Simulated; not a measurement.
## GeH₄ClO₂F: molecular dynamics (part 1 of 5)

GeH₄ClO₂F, computed with RHF/def2-SVP.

It belongs to a series of runs on one base structure; here: dynamics from the highest image of the converged band. Figures and captions count atoms from 1; the log counts them from 0 in places.

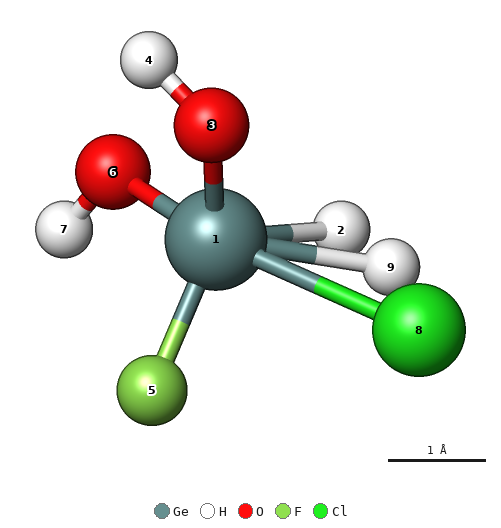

Figure 1. The input geometry (ball-and-stick view, seen at a tilt; atoms are numbered from 1 in the order of the input). Sticks mark near contacts.

Key numbers

| quantity | value |
| --- | --- |
| outcome | finished |
| mean temperature over the second half | 2510 K |
| trajectory | 200 steps, 100 fs |
| ensemble | nve |
| temperature in the input | 100.0 K |
| time step | 0.5 fs |
| potential energy (last step) | −75806.0901 eV |
| mean-field energy (last step) | −75806.0901 eV |
| largest force (length of the vector) (last step) | 3.923 eV/Å |
| hardware | 2 threads of Arm Neoverse V2, 24 GiB of memory available, shared host |
| wall time | 4.6 min (CPU time 8.7 min) |
| peak memory | 0.26 GiB |

Remarks

So short a trajectory is not equilibrated.

Input file
```yaml
crystal:
  periodic: [false, false, false]
  atoms:
    - { symbol: Ge, position_ang: [0.214878, 0.09014, 0.090008] }
    - { symbol: H, position_ang: [0.080088, -0.183385, 1.793822] }
    - { symbol: O, position_ang: [1.794951, 0.116101, -0.584643] }
    - { symbol: H, position_ang: [2.008072, -0.688746, -1.040154] }
    - { symbol: F, position_ang: [-1.123892, 0.910987, -0.562861] }
    - { symbol: O, position_ang: [-0.271677, -1.567296, -0.178892] }
    - { symbol: H, position_ang: [-1.189438, -1.734377, -0.338116] }
    - { symbol: Cl, position_ang: [0.76327, 2.218196, 1.32306] }
    - { symbol: H, position_ang: [0.328348, 0.71298, 1.873477] }
basis:
  gaussian: { orbitals: def2-SVP }
hamiltonian:
  xc: hf
md:
  timestep: 0.5
  n_steps: 200
  ensemble: nve
  temperature: 100.0
  initial_velocities: maxwell_boltzmann
  seed: 11552
```

Run as:
```bash
dft run input.yaml --threads 2 --pin off --max-ram 3072MiB --backend cpu --events-out ev --progress --plain --runs-dir out
```

Log
```
Engine: dft, aarch64-unknown-linux-gnu
Functional definition: HF
  exchange = exact_x
  correlation = 0
1145 factors; integrals over basis functions are off by at most 4.3e-4 eV
mean field evaluation 1: about -75799.2122 eV, gradient 5.0e1 eV
mean field evaluation 2: about -75799.2696 eV, gradient 5.0e1 eV
mean field evaluation 4: about -75803.9850 eV, gradient 2.9e0 eV
mean field evaluation 8: about -75804.0164 eV, gradient 1.9e-4 eV
mean field -75804.01642352 eV, -2785.7462217568 hartree, gradient 1.5e-5 eV, S^2 0.000000; 0 other end points of the search recorded, 0 dependent functions left out
the calculation of the forces begins
reference -75804.01642352 eV, -2785.7462217568 hartree; 39, 39 occupied and 73, 73 virtual orbitals, 1145 factors
md step     0: t =     0.00 fs  T =   100.0 K  F+E_penalty+E_count = -75804.01642352 eV  E_kin = 0.090482 eV  conserved = -75803.92594153 eV  (36 SCF iters)
these checks for a lower state are left out or cut short: starts, cluster_reference, orbital_swaps, neighbouring_geometries, increment
1145 factors; integrals over basis functions are off by at most 4.1e-4 eV
mean field evaluation 16: about -75804.0151 eV, gradient 3.5e-3 eV
mean field -75804.01507280 eV, -2785.7461721186 hartree, gradient 4.0e-5 eV, S^2 0.000000; 0 other end points of the search recorded, 0 dependent functions left out
the calculation of the forces begins
reference -75804.01507280 eV, -2785.7461721186 hartree; 39, 39 occupied and 73, 73 virtual orbitals, 1145 factors
md step     1: t =     0.50 fs  T =    98.5 K  F+E_penalty+E_count = -75804.01507280 eV  E_kin = 0.089157 eV  conserved = -75803.92591615 eV  (37 SCF iters)
[... from here on the SCF iterations and repeated set-up lines of each step are left out, up to the last step ...]
md step     2: t =     1.00 fs  T =    94.6 K  F+E_penalty+E_count = -75804.01147139 eV  E_kin = 0.085624 eV  conserved = -75803.92584744 eV  (37 SCF iters)
md step     3: t =     1.50 fs  T =    89.4 K  F+E_penalty+E_count = -75804.00669590 eV  E_kin = 0.080928 eV  conserved = -75803.92576748 eV  (37 SCF iters)
md step     4: t =     2.00 fs  T =    84.3 K  F+E_penalty+E_count = -75804.00200090 eV  E_kin = 0.076292 eV  conserved = -75803.92570911 eV  (38 SCF iters)
md step     5: t =     2.50 fs  T =    80.3 K  F+E_penalty+E_count = -75803.99830399 eV  E_kin = 0.072612 eV  conserved = -75803.92569161 eV  (37 SCF iters)
md step     6: t =     3.00 fs  T =    77.6 K  F+E_penalty+E_count = -75803.99588472 eV  E_kin = 0.070172 eV  conserved = -75803.92571282 eV  (37 SCF iters)
md step     7: t =     3.50 fs  T =    75.9 K  F+E_penalty+E_count = -75803.99441834 eV  E_kin = 0.068667 eV  conserved = -75803.92575155 eV  (37 SCF iters)
md step     8: t =     4.00 fs  T =    74.6 K  F+E_penalty+E_count = -75803.99330804 eV  E_kin = 0.067529 eV  conserved = -75803.92577862 eV  (38 SCF iters)
md step     9: t =     4.50 fs  T =    73.3 K  F+E_penalty+E_count = -75803.99213609 eV  E_kin = 0.066362 eV  conserved = -75803.92577373 eV  (37 SCF iters)
md step    10: t =     5.00 fs  T =    72.1 K  F+E_penalty+E_count = -75803.99097325 eV  E_kin = 0.065235 eV  conserved = -75803.92573863 eV  (38 SCF iters)
md step    11: t =     5.50 fs  T =    71.4 K  F+E_penalty+E_count = -75803.99034212 eV  E_kin = 0.064644 eV  conserved = -75803.92569798 eV  (37 SCF iters)
md step    12: t =     6.00 fs  T =    72.0 K  F+E_penalty+E_count = -75803.99083566 eV  E_kin = 0.065152 eV  conserved = -75803.92568332 eV  (36 SCF iters)
md step    13: t =     6.50 fs  T =    74.0 K  F+E_penalty+E_count = -75803.99264446 eV  E_kin = 0.066936 eV  conserved = -75803.92570861 eV  (37 SCF iters)
md step    14: t =     7.00 fs  T =    76.9 K  F+E_penalty+E_count = -75803.99535207 eV  E_kin = 0.069595 eV  conserved = -75803.92575740 eV  (37 SCF iters)
md step    15: t =     7.50 fs  T =    80.0 K  F+E_penalty+E_count = -75803.99818489 eV  E_kin = 0.072392 eV  conserved = -75803.92579287 eV  (35 SCF iters)
md step    16: t =     8.00 fs  T =    82.7 K  F+E_penalty+E_count = -75804.00057418 eV  E_kin = 0.074793 eV  conserved = -75803.92578133 eV  (36 SCF iters)
md step    17: t =     8.50 fs  T =    85.1 K  F+E_penalty+E_count = -75804.00267548 eV  E_kin = 0.076963 eV  conserved = -75803.92571220 eV  (35 SCF iters)
md step    18: t =     9.00 fs  T =    88.4 K  F+E_penalty+E_count = -75804.00554255 eV  E_kin = 0.079942 eV  conserved = -75803.92560068 eV  (36 SCF iters)
md step    19: t =     9.50 fs  T =    94.4 K  F+E_penalty+E_count = -75804.01090034 eV  E_kin = 0.085424 eV  conserved = -75803.92547679 eV  (36 SCF iters)
md step    20: t =    10.00 fs  T =   105.3 K  F+E_penalty+E_count = -75804.02068797 eV  E_kin = 0.095320 eV  conserved = -75803.92536822 eV  (35 SCF iters)
md step    21: t =    10.50 fs  T =   123.1 K  F+E_penalty+E_count = -75804.03663516 eV  E_kin = 0.111347 eV  conserved = -75803.92528797 eV  (36 SCF iters)
md step    22: t =    11.00 fs  T =   149.0 K  F+E_penalty+E_count = -75804.06007079 eV  E_kin = 0.134838 eV  conserved = -75803.92523230 eV  (36 SCF iters)
md step    23: t =    11.50 fs  T =   184.4 K  F+E_penalty+E_count = -75804.09200489 eV  E_kin = 0.166814 eV  conserved = -75803.92519058 eV  (35 SCF iters)
md step    24: t =    12.00 fs  T =   230.1 K  F+E_penalty+E_count = -75804.13333068 eV  E_kin = 0.208163 eV  conserved = -75803.92516776 eV  (35 SCF iters)
md step    25: t =    12.50 fs  T =   286.9 K  F+E_penalty+E_count = -75804.18480969 eV  E_kin = 0.259599 eV  conserved = -75803.92521117 eV  (35 SCF iters)
md step    26: t =    13.00 fs  T =   354.8 K  F+E_penalty+E_count = -75804.24643323 eV  E_kin = 0.321004 eV  conserved = -75803.92542877 eV  (34 SCF iters)
md step    27: t =    13.50 fs  T =   431.0 K  F+E_penalty+E_count = -75804.31592575 eV  E_kin = 0.389958 eV  conserved = -75803.92596750 eV  (33 SCF iters)
md step    28: t =    14.00 fs  T =   508.2 K  F+E_penalty+E_count = -75804.38675612 eV  E_kin = 0.459835 eV  conserved = -75803.92692087 eV  (34 SCF iters)
md step    29: t =    14.50 fs  T =   573.5 K  F+E_penalty+E_count = -75804.44706180 eV  E_kin = 0.518906 eV  conserved = -75803.92815605 eV  (34 SCF iters)
md step    30: t =    15.00 fs  T =   611.0 K  F+E_penalty+E_count = -75804.48196643 eV  E_kin = 0.552823 eV  conserved = -75803.92914346 eV  (33 SCF iters)
md step    31: t =    15.50 fs  T =   610.6 K  F+E_penalty+E_count = -75804.48149042 eV  E_kin = 0.552453 eV  conserved = -75803.92903751 eV  (34 SCF iters)
md step    32: t =    16.00 fs  T =   580.2 K  F+E_penalty+E_count = -75804.45229045 eV  E_kin = 0.524971 eV  conserved = -75803.92731912 eV  (34 SCF iters)
md step    33: t =    16.50 fs  T =   551.3 K  F+E_penalty+E_count = -75804.42359819 eV  E_kin = 0.498822 eV  conserved = -75803.92477643 eV  (34 SCF iters)
md step    34: t =    17.00 fs  T =   564.7 K  F+E_penalty+E_count = -75804.43443957 eV  E_kin = 0.510995 eV  conserved = -75803.92344490 eV  (34 SCF iters)
md step    35: t =    17.50 fs  T =   641.0 K  F+E_penalty+E_count = -75804.50468461 eV  E_kin = 0.580029 eV  conserved = -75803.92465558 eV  (35 SCF iters)
md step    36: t =    18.00 fs  T =   762.0 K  F+E_penalty+E_count = -75804.61693546 eV  E_kin = 0.689506 eV  conserved = -75803.92742946 eV  (33 SCF iters)
md step    37: t =    18.50 fs  T =   884.8 K  F+E_penalty+E_count = -75804.73025711 eV  E_kin = 0.800600 eV  conserved = -75803.92965735 eV  (34 SCF iters)
md step    38: t =    19.00 fs  T =   972.5 K  F+E_penalty+E_count = -75804.81014573 eV  E_kin = 0.879912 eV  conserved = -75803.93023382 eV  (33 SCF iters)
md step    39: t =    19.50 fs  T =  1012.5 K  F+E_penalty+E_count = -75804.84560293 eV  E_kin = 0.916133 eV  conserved = -75803.92946985 eV  (33 SCF iters)
md step    40: t =    20.00 fs  T =  1014.4 K  F+E_penalty+E_count = -75804.84602277 eV  E_kin = 0.917815 eV  conserved = -75803.92820812 eV  (34 SCF iters)
md step    41: t =    20.50 fs  T =   997.2 K  F+E_penalty+E_count = -75804.82936059 eV  E_kin = 0.902283 eV  conserved = -75803.92707729 eV  (35 SCF iters)
md step    42: t =    21.00 fs  T =   979.4 K  F+E_penalty+E_count = -75804.81254151 eV  E_kin = 0.886222 eV  conserved = -75803.92631940 eV  (35 SCF iters)
md step    43: t =    21.50 fs  T =   974.1 K  F+E_penalty+E_count = -75804.80733577 eV  E_kin = 0.881421 eV  conserved = -75803.92591486 eV  (35 SCF iters)
md step    44: t =    22.00 fs  T =   988.5 K  F+E_penalty+E_count = -75804.82019555 eV  E_kin = 0.894439 eV  conserved = -75803.92575634 eV  (35 SCF iters)
md step    45: t =    22.50 fs  T =  1025.5 K  F+E_penalty+E_count = -75804.85362719 eV  E_kin = 0.927878 eV  conserved = -75803.92574944 eV  (35 SCF iters)
md step    46: t =    23.00 fs  T =  1085.0 K  F+E_penalty+E_count = -75804.90754416 eV  E_kin = 0.981696 eV  conserved = -75803.92584835 eV  (35 SCF iters)
md step    47: t =    23.50 fs  T =  1164.8 K  F+E_penalty+E_count = -75804.97998343 eV  E_kin = 1.053924 eV  conserved = -75803.92605948 eV  (35 SCF iters)
md step    48: t =    24.00 fs  T =  1260.6 K  F+E_penalty+E_count = -75805.06707075 eV  E_kin = 1.140640 eV  conserved = -75803.92643064 eV  (35 SCF iters)
md step    49: t =    24.50 fs  T =  1365.3 K  F+E_penalty+E_count = -75805.16237527 eV  E_kin = 1.235351 eV  conserved = -75803.92702389 eV  (35 SCF iters)
md step    50: t =    25.00 fs  T =  1468.0 K  F+E_penalty+E_count = -75805.25610350 eV  E_kin = 1.328251 eV  conserved = -75803.92785268 eV  (35 SCF iters)
md step    51: t =    25.50 fs  T =  1554.2 K  F+E_penalty+E_count = -75805.33509283 eV  E_kin = 1.406309 eV  conserved = -75803.92878401 eV  (34 SCF iters)
md step    52: t =    26.00 fs  T =  1608.7 K  F+E_penalty+E_count = -75805.38504076 eV  E_kin = 1.455600 eV  conserved = -75803.92944044 eV  (35 SCF iters)
md step    53: t =    26.50 fs  T =  1621.3 K  F+E_penalty+E_count = -75805.39623008 eV  E_kin = 1.466987 eV  conserved = -75803.92924288 eV  (33 SCF iters)
md step    54: t =    27.00 fs  T =  1596.0 K  F+E_penalty+E_count = -75805.37188598 eV  E_kin = 1.444125 eV  conserved = -75803.92776097 eV  (33 SCF iters)
md step    55: t =    27.50 fs  T =  1556.5 K  F+E_penalty+E_count = -75805.33376187 eV  E_kin = 1.408397 eV  conserved = -75803.92536498 eV  (34 SCF iters)
md step    56: t =    28.00 fs  T =  1539.1 K  F+E_penalty+E_count = -75805.31607743 eV  E_kin = 1.392613 eV  conserved = -75803.92346482 eV  (35 SCF iters)
md step    57: t =    28.50 fs  T =  1571.5 K  F+E_penalty+E_count = -75805.34545167 eV  E_kin = 1.421949 eV  conserved = -75803.92350275 eV  (34 SCF iters)
md step    58: t =    29.00 fs  T =  1653.0 K  F+E_penalty+E_count = -75805.42110523 eV  E_kin = 1.495639 eV  conserved = -75803.92546574 eV  (33 SCF iters)
md step    59: t =    29.50 fs  T =  1754.0 K  F+E_penalty+E_count = -75805.51494364 eV  E_kin = 1.587011 eV  conserved = -75803.92793268 eV  (33 SCF iters)
md step    60: t =    30.00 fs  T =  1836.3 K  F+E_penalty+E_count = -75805.59109983 eV  E_kin = 1.661562 eV  conserved = -75803.92953778 eV  (33 SCF iters)
md step    61: t =    30.50 fs  T =  1874.0 K  F+E_penalty+E_count = -75805.62552071 eV  E_kin = 1.695609 eV  conserved = -75803.92991134 eV  (33 SCF iters)
md step    62: t =    31.00 fs  T =  1859.9 K  F+E_penalty+E_count = -75805.61226939 eV  E_kin = 1.682886 eV  conserved = -75803.92938326 eV  (35 SCF iters)
md step    63: t =    31.50 fs  T =  1802.5 K  F+E_penalty+E_count = -75805.55937410 eV  E_kin = 1.630969 eV  conserved = -75803.92840543 eV  (33 SCF iters)
md step    64: t =    32.00 fs  T =  1718.6 K  F+E_penalty+E_count = -75805.48233004 eV  E_kin = 1.555058 eV  conserved = -75803.92727229 eV  (34 SCF iters)
md step    65: t =    32.50 fs  T =  1628.5 K  F+E_penalty+E_count = -75805.39958969 eV  E_kin = 1.473475 eV  conserved = -75803.92611508 eV  (35 SCF iters)
md step    66: t =    33.00 fs  T =  1552.9 K  F+E_penalty+E_count = -75805.33010804 eV  E_kin = 1.405062 eV  conserved = -75803.92504619 eV  (35 SCF iters)
md step    67: t =    33.50 fs  T =  1510.8 K  F+E_penalty+E_count = -75805.29126071 eV  E_kin = 1.367028 eV  conserved = -75803.92423259 eV  (35 SCF iters)
md step    68: t =    34.00 fs  T =  1516.6 K  F+E_penalty+E_count = -75805.29608934 eV  E_kin = 1.372214 eV  conserved = -75803.92387558 eV  (38 SCF iters)
md step    69: t =    34.50 fs  T =  1576.0 K  F+E_penalty+E_count = -75805.35013450 eV  E_kin = 1.425999 eV  conserved = -75803.92413551 eV  (38 SCF iters)
md step    70: t =    35.00 fs  T =  1684.4 K  F+E_penalty+E_count = -75805.44908135 eV  E_kin = 1.524048 eV  conserved = -75803.92503315 eV  (39 SCF iters)
md step    71: t =    35.50 fs  T =  1825.9 K  F+E_penalty+E_count = -75805.57852119 eV  E_kin = 1.652083 eV  conserved = -75803.92643783 eV  (38 SCF iters)
md step    72: t =    36.00 fs  T =  1976.1 K  F+E_penalty+E_count = -75805.71610807 eV  E_kin = 1.788004 eV  conserved = -75803.92810368 eV  (38 SCF iters)
md step    73: t =    36.50 fs  T =  2106.4 K  F+E_penalty+E_count = -75805.83557365 eV  E_kin = 1.905871 eV  conserved = -75803.92970293 eV  (38 SCF iters)
md step    74: t =    37.00 fs  T =  2189.8 K  F+E_penalty+E_count = -75805.91217482 eV  E_kin = 1.981395 eV  conserved = -75803.93078005 eV  (38 SCF iters)
md step    75: t =    37.50 fs  T =  2209.6 K  F+E_penalty+E_count = -75805.92998988 eV  E_kin = 1.999250 eV  conserved = -75803.93073975 eV  (37 SCF iters)
md step    76: t =    38.00 fs  T =  2168.0 K  F+E_penalty+E_count = -75805.89080009 eV  E_kin = 1.961688 eV  conserved = -75803.92911257 eV  (37 SCF iters)
md step    77: t =    38.50 fs  T =  2093.2 K  F+E_penalty+E_count = -75805.82016430 eV  E_kin = 1.893935 eV  conserved = -75803.92622880 eV  (37 SCF iters)
md step    78: t =    39.00 fs  T =  2031.0 K  F+E_penalty+E_count = -75805.76129173 eV  E_kin = 1.837649 eV  conserved = -75803.92364317 eV  (38 SCF iters)
md step    79: t =    39.50 fs  T =  2021.3 K  F+E_penalty+E_count = -75805.75211148 eV  E_kin = 1.828936 eV  conserved = -75803.92317540 eV  (38 SCF iters)
md step    80: t =    40.00 fs  T =  2072.1 K  F+E_penalty+E_count = -75805.79990802 eV  E_kin = 1.874911 eV  conserved = -75803.92499737 eV  (38 SCF iters)
md step    81: t =    40.50 fs  T =  2156.1 K  F+E_penalty+E_count = -75805.87844641 eV  E_kin = 1.950917 eV  conserved = -75803.92752892 eV  (36 SCF iters)
md step    82: t =    41.00 fs  T =  2233.6 K  F+E_penalty+E_count = -75805.95009922 eV  E_kin = 2.020999 eV  conserved = -75803.92909998 eV  (37 SCF iters)
md step    83: t =    41.50 fs  T =  2277.6 K  F+E_penalty+E_count = -75805.99005354 eV  E_kin = 2.060800 eV  conserved = -75803.92925324 eV  (37 SCF iters)
md step    84: t =    42.00 fs  T =  2283.0 K  F+E_penalty+E_count = -75805.99417267 eV  E_kin = 2.065695 eV  conserved = -75803.92847735 eV  (38 SCF iters)
md step    85: t =    42.50 fs  T =  2260.5 K  F+E_penalty+E_count = -75805.97282262 eV  E_kin = 2.045387 eV  conserved = -75803.92743574 eV  (39 SCF iters)
md step    86: t =    43.00 fs  T =  2226.6 K  F+E_penalty+E_count = -75805.94124908 eV  E_kin = 2.014693 eV  conserved = -75803.92655655 eV  (39 SCF iters)
md step    87: t =    43.50 fs  T =  2196.0 K  F+E_penalty+E_count = -75805.91295472 eV  E_kin = 1.986967 eV  conserved = -75803.92598744 eV  (39 SCF iters)
md step    88: t =    44.00 fs  T =  2178.7 K  F+E_penalty+E_count = -75805.89708548 eV  E_kin = 1.971371 eV  conserved = -75803.92571437 eV  (39 SCF iters)
md step    89: t =    44.50 fs  T =  2180.2 K  F+E_penalty+E_count = -75805.89836785 eV  E_kin = 1.972701 eV  conserved = -75803.92566649 eV  (39 SCF iters)
md step    90: t =    45.00 fs  T =  2201.8 K  F+E_penalty+E_count = -75805.91802720 eV  E_kin = 1.992248 eV  conserved = -75803.92577903 eV  (38 SCF iters)
md step    91: t =    45.50 fs  T =  2242.1 K  F+E_penalty+E_count = -75805.95469903 eV  E_kin = 2.028682 eV  conserved = -75803.92601663 eV  (38 SCF iters)
md step    92: t =    46.00 fs  T =  2297.2 K  F+E_penalty+E_count = -75806.00494273 eV  E_kin = 2.078566 eV  conserved = -75803.92637644 eV  (38 SCF iters)
md step    93: t =    46.50 fs  T =  2361.2 K  F+E_penalty+E_count = -75806.06330572 eV  E_kin = 2.136423 eV  conserved = -75803.92688298 eV  (39 SCF iters)
md step    94: t =    47.00 fs  T =  2425.3 K  F+E_penalty+E_count = -75806.12203825 eV  E_kin = 2.194473 eV  conserved = -75803.92756545 eV  (38 SCF iters)
md step    95: t =    47.50 fs  T =  2478.4 K  F+E_penalty+E_count = -75806.17087488 eV  E_kin = 2.242487 eV  conserved = -75803.92838758 eV  (39 SCF iters)
md step    96: t =    48.00 fs  T =  2507.6 K  F+E_penalty+E_count = -75806.19804071 eV  E_kin = 2.268965 eV  conserved = -75803.92907602 eV  (37 SCF iters)
md step    97: t =    48.50 fs  T =  2503.8 K  F+E_penalty+E_count = -75806.19453755 eV  E_kin = 2.265451 eV  conserved = -75803.92908649 eV  (37 SCF iters)
md step    98: t =    49.00 fs  T =  2469.3 K  F+E_penalty+E_count = -75806.16215919 eV  E_kin = 2.234292 eV  conserved = -75803.92786704 eV  (37 SCF iters)
md step    99: t =    49.50 fs  T =  2425.8 K  F+E_penalty+E_count = -75806.12056619 eV  E_kin = 2.194910 eV  conserved = -75803.92565664 eV  (38 SCF iters)
md step   100: t =    50.00 fs  T =  2407.9 K  F+E_penalty+E_count = -75806.10265516 eV  E_kin = 2.178756 eV  conserved = -75803.92389952 eV  (36 SCF iters)
md step   101: t =    50.50 fs  T =  2441.5 K  F+E_penalty+E_count = -75806.13336234 eV  E_kin = 2.209145 eV  conserved = -75803.92421757 eV  (38 SCF iters)
md step   102: t =    51.00 fs  T =  2520.6 K  F+E_penalty+E_count = -75806.20723129 eV  E_kin = 2.280660 eV  conserved = -75803.92657144 eV  (37 SCF iters)
md step   103: t =    51.50 fs  T =  2608.2 K  F+E_penalty+E_count = -75806.28917707 eV  E_kin = 2.359955 eV  conserved = -75803.92922212 eV  (37 SCF iters)
md step   104: t =    52.00 fs  T =  2661.7 K  F+E_penalty+E_count = -75806.33889351 eV  E_kin = 2.408329 eV  conserved = -75803.93056440 eV  (37 SCF iters)
md step   105: t =    52.50 fs  T =  2657.0 K  F+E_penalty+E_count = -75806.33440132 eV  E_kin = 2.404114 eV  conserved = -75803.93028778 eV  (38 SCF iters)
md step   106: t =    53.00 fs  T =  2595.9 K  F+E_penalty+E_count = -75806.27783799 eV  E_kin = 2.348835 eV  conserved = -75803.92900299 eV  (38 SCF iters)
md step   107: t =    53.50 fs  T =  2497.6 K  F+E_penalty+E_count = -75806.18736948 eV  E_kin = 2.259917 eV  conserved = -75803.92745252 eV  (35 SCF iters)
md step   108: t =    54.00 fs  T =  2387.3 K  F+E_penalty+E_count = -75806.08623244 eV  E_kin = 2.160120 eV  conserved = -75803.92611241 eV  (36 SCF iters)
```
